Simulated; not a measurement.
C2H6Cl2Ga: geometry relaxation

The run: geometry relaxation of C2H6Cl2Ga, multiplicity 2. Method and program: UKS PBE/def2-SVP.

The input holds or restrains some coordinates. It belongs to a series of runs on one base structure; here: pulled along the bonds that form and break, towards end B. Figures and captions count atoms from 1; the log counts them from 0 in places.

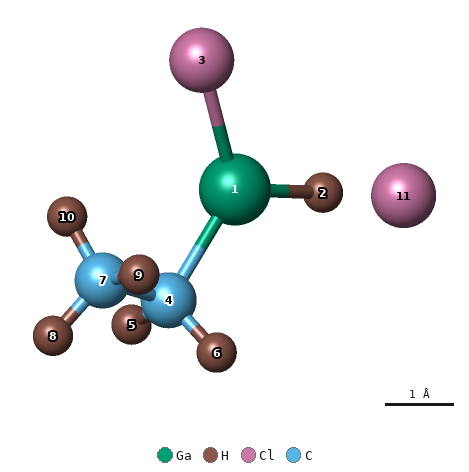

Figure 1. The structure as given in the input (ball-and-stick view, seen at a tilt; atoms are numbered from 1 in the order of the input). Sticks mark near contacts. Bond lengths as drawn: Cl–Ga 2.24 Å, C–C 1.52 Å, C–Ga 1.98 Å, C–H 1.11 Å and Ga–H 1.82 Å.

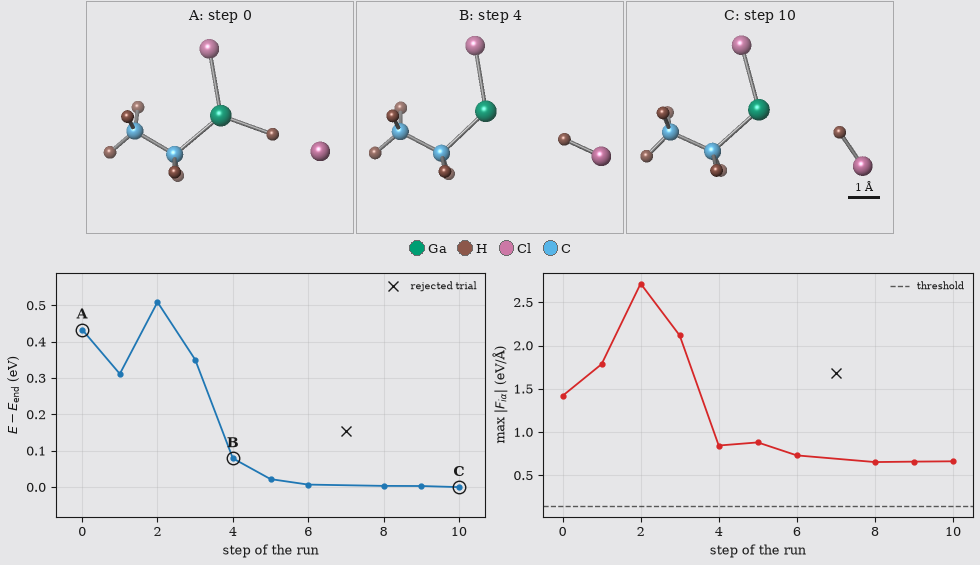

Figure 2. Frames of the restrained relaxation (ball-and-stick view, seen at a tilt) above the curves, on which the letters mark them (the first geometry is step 0 here and step 1 in the log).

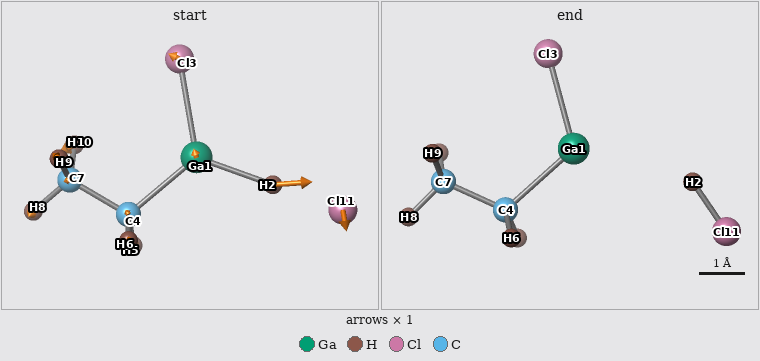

Figure 3. Before (left) and after (right) the restrained relaxation, at one scale (ball-and-stick view, seen at a tilt). The orange arrows give the displacements, at true length. After 10 geometry steps the energy has fallen by 0.433 eV. The largest force component goes from 1.4 to 0.66 eV/Å. The line search rejected the trial step at point 7 (counted from 0) and went back. H2 moves most after the best rigid fit: 0.90 Å. Largest moves by element: H 0.90 Å, Cl 0.49 Å, Ga 0.21 Å, C 0.15 Å. Among the contacts that change: Ga1–H2 1.820 → 2.767 Å, H2–Cl11 1.670 → 1.343 Å, Ga1–C4 1.980 → 2.044 Å, Ga1–Cl3 2.240 → 2.211 Å. Among the angles that change: Ga1–C4–H5 109.5° → 103.6°, Ga1–C4–H6 109.5° → 104.7°, Ga1–C4–C7 109.5° → 113.8°. (Atoms are counted from 1 in the order of the input.)

These pictures come from the run below.

**Input file**
```yaml
crystal:
  periodic: [false, false, false]
  atoms:
    - { symbol: Ga, position_ang: [0.0, 0.0, 0.0] }
    - { symbol: H, position_ang: [0.0, 0.0, 1.82] }
    - { symbol: Cl, position_ang: [1.9398, 0.0, -1.12] }
    - { symbol: C, position_ang: [-1.7147, 0.0, -0.99] }
    - { symbol: H, position_ang: [-2.2748, -0.9305, -0.7608] }
    - { symbol: H, position_ang: [-2.3188, 0.8797, -0.6846] }
    - { symbol: C, position_ang: [-1.4385, 0.0696, -2.4831] }
    - { symbol: H, position_ang: [-2.3553, -0.2101, -3.0429] }
    - { symbol: H, position_ang: [-1.1392, 1.1028, -2.7568] }
    - { symbol: H, position_ang: [-0.619, -0.6331, -2.7415] }
    - { symbol: Cl, position_ang: [0.0, 0.0, 3.49] }
magnetization:
  spin_polarized: true
  initial_magnetization: 1
basis:
  gaussian: { orbitals: def2-SVP }
hamiltonian:
  xc: pbe
relax:
  f_tol: 0.15
  max_steps: 25
  restrain:
    - { distance: [1, 10], at: 1.37, k: 30.0 }
    - { distance: [0, 1], at: 2.77, k: 30.0 }
```

Run as:
```bash
dft run input.yaml --threads 4 --pin off --max-ram 5120MiB --backend cpu --events-out ev --progress --plain --runs-dir out
```

**The program's output**
```
The last accepted step is kept in [file] (removed where the run ends without a failure and the disk answers)
Engine: dft, aarch64-unknown-linux-gnu
Functional definition: PBE
  parameter kappa = 0.804
  parameter beta = 0.06672455060314922
  exchange = pbe_x(kappa = kappa, mu = beta*pi^2/3)
  correlation = pbe_c(beta = beta)
1409 factors; their error is unknown
mean field evaluation 1: about -79546.7762 eV, gradient 4.9e1 eV
mean field evaluation 2: about -79471.4027 eV, gradient 1.1e2 eV
mean field evaluation 4: about -79557.4127 eV, gradient 1.2e1 eV
mean field evaluation 8: about -79558.1875 eV, gradient 1.4e-1 eV
mean field evaluation 16: about -79558.1189 eV, gradient 1.8e-3 eV
mean field -79558.11885342 eV, -2923.7069414334 hartree, gradient 1.8e-5 eV, S^2 0.752144; 2 other end points of the search recorded, 0 dependent functions left out
the calculation of the forces begins
reference -79558.11889393 eV, -2923.7069429220 hartree; 42, 41 occupied and 84, 85 virtual orbitals, 1409 factors
relax step   1: F+E_penalty+E_count = -79558.11885342 eV  Δ(F+E_penalty+E_count) = +0.000e0 eV  max|allowed force component| = 1.418e0 eV/Å  E_restraint = 14.88750000 eV  max|allowed force component, restraints' pulls added| = 3.861e1 eV/Å  Δτ_max = 0.0000 Å  (59 SCF iters, accepted)
  distance H 1 - Cl 10 = 1.6700 Å
  distance Ga 0 - H 1 = 1.8200 Å
these checks for a lower state are left out or cut short: starts, cluster_reference, orbital_swaps, neighbouring_geometries, increment
1409 factors; their error is unknown
mean field evaluation 32: about -79558.3059 eV, gradient 1.4e-2 eV
mean field -79558.24069035 eV, -2923.7114188580 hartree, gradient 1.3e-5 eV, S^2 0.751796; 0 other end points of the search recorded, 0 dependent functions left out
[... from here on the field's lines of each further geometry are left out, up to the last ...]
relax step   2: F+E_penalty+E_count = -79558.24069035 eV  Δ(F+E_penalty+E_count) = -1.218e-1 eV  max|allowed force component| = 1.785e0 eV/Å  E_restraint = 5.41123102 eV  max|allowed force component, restraints' pulls added| = 2.155e1 eV/Å  Δτ_max = 0.1972 Å  (37 SCF iters, accepted)
relax step   3: F+E_penalty+E_count = -79558.04325162 eV  Δ(F+E_penalty+E_count) = +1.974e-1 eV  max|allowed force component| = 2.715e0 eV/Å  E_restraint = 0.99425069 eV  max|allowed force component, restraints' pulls added| = 4.684e0 eV/Å  Δτ_max = 0.1946 Å  (31 SCF iters, accepted)
relax step   4: F+E_penalty+E_count = -79558.20152563 eV  Δ(F+E_penalty+E_count) = -1.583e-1 eV  max|allowed force component| = 2.116e0 eV/Å  E_restraint = 0.08394709 eV  max|allowed force component, restraints' pulls added| = 9.567e-1 eV/Å  Δτ_max = 0.1945 Å  (32 SCF iters, accepted)
relax step   5: F+E_penalty+E_count = -79558.47306133 eV  Δ(F+E_penalty+E_count) = -2.715e-1 eV  max|allowed force component| = 8.443e-1 eV/Å  E_restraint = 0.01274410 eV  max|allowed force component, restraints' pulls added| = 5.626e-1 eV/Å  Δτ_max = 0.1945 Å  (32 SCF iters, accepted)
relax step   6: F+E_penalty+E_count = -79558.53019325 eV  Δ(F+E_penalty+E_count) = -5.713e-2 eV  max|allowed force component| = 8.803e-1 eV/Å  E_restraint = 0.00832998 eV  max|allowed force component, restraints' pulls added| = 2.660e-1 eV/Å  Δτ_max = 0.2000 Å  (33 SCF iters, accepted)
relax step   7: F+E_penalty+E_count = -79558.54528217 eV  Δ(F+E_penalty+E_count) = -1.509e-2 eV  max|allowed force component| = 7.304e-1 eV/Å  E_restraint = 0.01099101 eV  max|allowed force component, restraints' pulls added| = 8.481e-2 eV/Å  Δτ_max = 0.2000 Å  (38 SCF iters, accepted)
relax step   8: F+E_penalty+E_count = -79558.39865529 eV  Δ(F+E_penalty+E_count) = +1.466e-1 eV  max|allowed force component| = 1.682e0 eV/Å  E_restraint = 0.05075120 eV  max|allowed force component, restraints' pulls added| = 2.932e0 eV/Å  Δτ_max = 0.1924 Å  (37 SCF iters, rejected (line search))
relax step   9: F+E_penalty+E_count = -79558.54883377 eV  Δ(F+E_penalty+E_count) = -3.552e-3 eV  max|allowed force component| = 6.532e-1 eV/Å  E_restraint = 0.01413393 eV  max|allowed force component, restraints' pulls added| = 4.056e-1 eV/Å  Δτ_max = 0.0960 Å  (32 SCF iters, accepted)
relax step  10: F+E_penalty+E_count = -79558.54921502 eV  Δ(F+E_penalty+E_count) = -3.812e-4 eV  max|allowed force component| = 6.583e-1 eV/Å  E_restraint = 0.01193278 eV  max|allowed force component, restraints' pulls added| = 1.652e-1 eV/Å  Δτ_max = 0.0775 Å  (32 SCF iters, accepted)
the calculation of the forces begins
reference -79558.55227330 eV, -2923.7228693203 hartree; 42, 41 occupied and 84, 85 virtual orbitals, 1409 factors
relax step  11: F+E_penalty+E_count = -79558.55223184 eV  Δ(F+E_penalty+E_count) = -3.017e-3 eV  max|allowed force component| = 6.621e-1 eV/Å  E_restraint = 0.01143669 eV  max|allowed force component, restraints' pulls added| = 5.028e-2 eV/Å  Δτ_max = 0.0508 Å  (32 SCF iters, accepted)
  distance H 1 - Cl 10 = 1.3426 Å
  distance Ga 0 - H 1 = 2.7667 Å
1409 factors; their error is unknown
mean field -79558.55223184 eV, -2923.7228677964 hartree, gradient 2.1e-5 eV, S^2 0.752361; 1 other end points of the search recorded, 0 dependent functions left out
the calculation of the forces begins
reference -79558.55227330 eV, -2923.7228693203 hartree; 42, 41 occupied and 84, 85 virtual orbitals, 1409 factors
Total energy: -79558.55227330 eV, -2923.7228693203 hartree
Atom 0 at     0.154667     0.081974    -0.115512 Å, force     0.057468     0.006182     0.122609 eV/Å
Atom 1 at     0.354898     0.065081     2.643873 Å, force    -0.491875    -0.079118     0.551489 eV/Å
Atom 2 at     1.960656     0.058487    -1.391071 Å, force    -0.001634    -0.002684    -0.006798 eV/Å
Atom 3 at    -1.639594    -0.008972    -1.090938 Å, force    -0.027906    -0.007961    -0.006242 eV/Å
Atom 4 at    -2.085384    -0.959406    -0.728273 Å, force    -0.008936    -0.014568     0.004103 eV/Å
Atom 5 at    -2.238480     0.817905    -0.655814 Å, force    -0.007063     0.011800     0.002958 eV/Å
Atom 6 at    -1.517546     0.059943    -2.608462 Å, force     0.005698     0.008241     0.001258 eV/Å
Atom 7 at    -2.521210    -0.015839    -3.082880 Å, force     0.000110     0.002996    -0.001427 eV/Å
Atom 8 at    -1.064307     1.012283    -2.949687 Å, force    -0.003756    -0.003303    -0.003883 eV/Å
Atom 9 at    -0.896798    -0.761818    -3.017381 Å, force     0.003929    -0.001826    -0.001995 eV/Å
Atom 10 at    -0.427401    -0.071237     3.726445 Å, force     0.473965     0.080241    -0.662073 eV/Å
Dipole moment:    -0.407258     0.019634    -0.291788 e Å
```

**Trajectory as extended XYZ (Å, eV, eV/Å), 11 frames, from step=1 to step=11**
```
11
Properties=species:S:1:pos:R:3:forces:R:3 step=1 energy=-79558.11885
Ga    0.0000    0.0000    0.0000    0.6946   0.0236   0.4067
H     0.0000    0.0000    1.8200    0.1699  -0.0068   1.1117
Cl    1.9398    0.0000   -1.1200   -0.6684  -0.0103   0.4028
C    -1.7147    0.0000   -0.9900   -0.4508   0.0838  -0.4620
H    -2.2748   -0.9305   -0.7608    0.0729   0.0466   0.4102
H    -2.3188    0.8797   -0.6846   -0.0183  -0.1488   0.3801
C    -1.4385    0.0696   -2.4831    0.2069   0.0160  -0.0202
H    -2.3553   -0.2101   -3.0429    0.0768   0.0566  -0.1680
H    -1.1392    1.1028   -2.7568    0.0613  -0.1796  -0.2569
H    -0.6190   -0.6331   -2.7415   -0.1086   0.1177  -0.3860
Cl    0.0000    0.0000    3.4900   -0.0364   0.0012  -1.4184
11
Properties=species:S:1:pos:R:3:forces:R:3 step=2 energy=-79558.24069
Ga    0.0072    0.0003   -0.1581    0.6071   0.0184   1.7847
H     0.0020   -0.0001    2.0172    0.1144  -0.0068   1.1785
Cl    1.9436   -0.0001   -1.1245    0.2076  -0.0063  -0.3099
C    -1.7273    0.0005   -1.0016   -0.8010   0.0862  -0.6371
H    -2.2746   -0.9310   -0.7564    0.0371   0.0094   0.3514
H    -2.3197    0.8793   -0.6803   -0.0570  -0.0994   0.3283
C    -1.4383    0.0697   -2.4864   -0.1408  -0.0092  -0.3118
H    -2.3546   -0.2095   -3.0454    0.0958   0.0639  -0.3021
H    -1.1384    1.1014   -2.7598    0.0670  -0.1295  -0.2739
H    -0.6198   -0.6322   -2.7457   -0.0875   0.0713  -0.4119
Cl   -0.0004    0.0000    3.4714   -0.0426   0.0021  -1.3962
11
Properties=species:S:1:pos:R:3:forces:R:3 step=3 energy=-79558.04325
Ga    0.0220    0.0009   -0.3115    0.3459   0.0059   2.7154
H     0.0013   -0.0004    2.2118    0.0873  -0.0074  -0.9474
Cl    1.9673   -0.0002   -1.1493    0.9535   0.0015  -0.8408
C    -1.7477    0.0019   -1.0202   -0.8683   0.0677  -0.6501
H    -2.2752   -0.9319   -0.7489    0.0144  -0.0260   0.2619
H    -2.3233    0.8786   -0.6731   -0.0863  -0.0320   0.2446
C    -1.4458    0.0694   -2.4994   -0.3468  -0.0071  -0.4511
H    -2.3557   -0.2083   -3.0604    0.0142   0.0448  -0.4947
H    -1.1377    1.0988   -2.7688    0.0397  -0.0810  -0.2971
H    -0.6242   -0.6306   -2.7579   -0.1114   0.0304  -0.4225
Cl   -0.0015    0.0001    3.5080   -0.0423   0.0032   0.8818
11
Properties=species:S:1:pos:R:3:forces:R:3 step=4 energy=-79558.20153
Ga    0.0519    0.0036   -0.3345    0.4499   0.0145   2.1163
H     0.0108   -0.0022    2.3710    0.0705  -0.0038   0.1883
Cl    2.0164    0.0009   -1.2333    0.3418  -0.0005  -0.5438
C    -1.7543    0.0036   -1.0541   -0.4820   0.0029  -0.5489
H    -2.2646   -0.9295   -0.7390    0.0683  -0.0075   0.1006
H    -2.3242    0.8708   -0.6669   -0.0025  -0.0216   0.0851
C    -1.4748    0.0683   -2.5471   -0.1551   0.0042  -0.1782
H    -2.3744   -0.1995   -3.1277   -0.0956   0.0401  -0.3398
H    -1.1464    1.0910   -2.8185   -0.0283  -0.0386  -0.2502
H    -0.6548   -0.6294   -2.8219   -0.1374   0.0091  -0.2972
Cl   -0.0061    0.0008    3.7024   -0.0298   0.0012  -0.3324
11
Properties=species:S:1:pos:R:3:forces:R:3 step=5 energy=-79558.47306
Ga    0.0786    0.0140   -0.2016    0.2286   0.0270   0.7941
H     0.0862   -0.0107    2.5501   -0.0232   0.0111   0.6951
Cl    1.9932    0.0059   -1.2855   -0.0654  -0.0056  -0.1291
C    -1.7140    0.0028   -1.1025   -0.1572  -0.0410  -0.4430
H    -2.2113   -0.9287   -0.7569    0.0595  -0.0232   0.0023
H    -2.2940    0.8542   -0.6897    0.0245   0.0046   0.0062
C    -1.5081    0.0683   -2.6189    0.1826  -0.0201   0.0938
H    -2.4308   -0.1714   -3.1837   -0.1225   0.0326  -0.0177
H    -1.1690    1.0804   -2.9179   -0.0396  -0.0188  -0.1062
H    -0.7206   -0.6422   -2.9553   -0.1337   0.0431  -0.0512
Cl   -0.0307    0.0058    3.8922    0.0465  -0.0098  -0.8443
11
Properties=species:S:1:pos:R:3:forces:R:3 step=6 energy=-79558.53019
Ga    0.0711    0.1314   -0.1113    0.0015  -0.0553   0.2508
H     0.2252   -0.1258    2.6363   -0.1917   0.1308   0.7461
Cl    1.9585    0.0446   -1.2472   -0.0075   0.0083  -0.0512
C    -1.6911    0.0216   -1.1405   -0.0437   0.0220   0.0094
H    -2.1563   -0.9164   -0.7664    0.0455  -0.0085  -0.0078
H    -2.3036    0.8612   -0.7491    0.0054  -0.0062  -0.0045
C    -1.5148    0.0537   -2.6531    0.0611  -0.0256  -0.0250
H    -2.4851   -0.1324   -3.1639   -0.0045   0.0201  -0.0157
H    -1.1381    1.0365   -2.9997   -0.0059  -0.0011  -0.0327
H    -0.7989   -0.7142   -3.0137   -0.0495   0.0169   0.0109
Cl   -0.0873    0.0183    3.9389    0.1893  -0.1015  -0.8803
11
Properties=species:S:1:pos:R:3:forces:R:3 step=7 energy=-79558.54528
Ga    0.0810    0.0544   -0.0845   -0.0316   0.0086   0.1323
H     0.3917   -0.0473    2.6617   -0.4231   0.0363   0.6162
Cl    1.9422    0.0992   -1.2691    0.0304   0.0003  -0.0493
C    -1.6853    0.0065   -1.1287    0.0500  -0.0492   0.0273
H    -2.1578   -0.9349   -0.7744   -0.0137   0.0160   0.0080
H    -2.2788    0.8491   -0.7160   -0.0074  -0.0058  -0.0128
C    -1.5137    0.0547   -2.6422   -0.0610   0.0848   0.0149
H    -2.4985   -0.0641   -3.1459   -0.0138   0.0020  -0.0053
H    -1.0870    1.0172   -2.9890    0.0233  -0.0114   0.0221
H    -0.8567   -0.7514   -3.0184    0.0511  -0.0534  -0.0229
Cl   -0.2577   -0.0049    3.8368    0.3958  -0.0282  -0.7304
11
Properties=species:S:1:pos:R:3:forces:R:3 step=8 energy=-79558.39865 accepted=F
Ga    0.0930   -0.0173   -0.0638    0.0392   0.0749  -0.0030
H     0.5403    0.0378    2.6836   -1.6257  -0.1333   1.5429
Cl    1.9294    0.1437   -1.2971   -0.0289  -0.0118   0.0212
C    -1.6796   -0.0096   -1.1151    0.0969  -0.1073   0.0367
H    -2.1605   -0.9532   -0.7786   -0.0537   0.0460   0.0184
H    -2.2544    0.8360   -0.6817   -0.0045  -0.0200  -0.0257
C    -1.5129    0.0563   -2.6297   -0.1259   0.1402  -0.0188
H    -2.5092   -0.0016   -3.1294    0.0685  -0.0054   0.0555
H    -1.0403    1.0013   -2.9729    0.0153  -0.0843   0.0745
H    -0.9067   -0.7824   -3.0215    0.0538  -0.0206  -0.0192
Cl   -0.4195   -0.0328    3.7364    1.5651   0.1216  -1.6825
11
Properties=species:S:1:pos:R:3:forces:R:3 step=9 energy=-79558.54883
Ga    0.1061    0.0287   -0.1028    0.1050   0.0194   0.0816
H     0.3869    0.0485    2.6593   -0.4264  -0.0568   0.5437
Cl    1.9498    0.0827   -1.3387   -0.1028  -0.0075   0.0403
C    -1.6783   -0.0148   -1.1089   -0.0215  -0.0200  -0.0693
H    -2.1624   -0.9521   -0.7592    0.0267  -0.0014  -0.0144
H    -2.2612    0.8284   -0.6817    0.0070   0.0059  -0.0109
C    -1.5139    0.0597   -2.6252    0.0789  -0.0197   0.0560
H    -2.4942   -0.0373   -3.1403   -0.0482   0.0084   0.0261
H    -1.0679    1.0223   -2.9451    0.0011   0.0071  -0.0119
H    -0.8588   -0.7452   -3.0170   -0.0238   0.0116   0.0121
Cl   -0.3265   -0.0426    3.7899    0.4039   0.0530  -0.6532
11
Properties=species:S:1:pos:R:3:forces:R:3 step=10 energy=-79558.54922
Ga    0.1299    0.0546   -0.1074    0.0284   0.0007   0.1691
H     0.3728    0.0345    2.6477   -0.4790  -0.0438   0.5495
Cl    1.9451    0.0919   -1.3612    0.0528  -0.0002  -0.0489
C    -1.6563   -0.0169   -1.1036    0.1471   0.0681   0.0819
H    -2.1127   -0.9605   -0.7396   -0.0548  -0.0146  -0.0277
H    -2.2321    0.8262   -0.6689   -0.0577  -0.0158  -0.0068
C    -1.5101    0.0586   -2.6168   -0.1652  -0.0076  -0.0045
H    -2.5168   -0.0131   -3.0874    0.0457   0.0102  -0.0688
H    -1.0542    1.0104   -2.9556    0.0006  -0.0061   0.0281
H    -0.8942   -0.7652   -3.0250    0.0266  -0.0353  -0.0137
Cl   -0.3917   -0.0422    3.7481    0.4556   0.0445  -0.6583
11
Properties=species:S:1:pos:R:3:forces:R:3 step=11 energy=-79558.55223
Ga    0.1547    0.0820   -0.1155    0.0575   0.0062   0.1226
H     0.3549    0.0651    2.6439   -0.4919  -0.0791   0.5515
Cl    1.9607    0.0585   -1.3911   -0.0016  -0.0027  -0.0068
C    -1.6396   -0.0090   -1.0909   -0.0279  -0.0080  -0.0062
H    -2.0854   -0.9594   -0.7283   -0.0089  -0.0146   0.0041
H    -2.2385    0.8179   -0.6558   -0.0071   0.0118   0.0030
C    -1.5175    0.0599   -2.6085    0.0057   0.0082   0.0013
H    -2.5212   -0.0158   -3.0829    0.0001   0.0030  -0.0014
H    -1.0643    1.0123   -2.9497   -0.0038  -0.0033  -0.0039
H    -0.8968   -0.7618   -3.0174    0.0039  -0.0018  -0.0020
Cl   -0.4274   -0.0712    3.7264    0.4740   0.0802  -0.6621
```

**Key numbers**

| quantity | value |
| --- | --- |
| outcome | converged under the restraints of the input |
| total energy | −79558.5523 eV |
| mean-field energy | −79558.5523 eV |
| ⟨S²⟩ | 0.752 |
| largest force (length of the vector) at the end, held atoms and coordinates included | 0.818 eV/Å |
| hardware | 4 threads of Arm Neoverse V2, 24 GiB of memory available, shared host |
| wall time | 24 s (CPU time 92 s) |
| peak memory | 0.23 GiB |
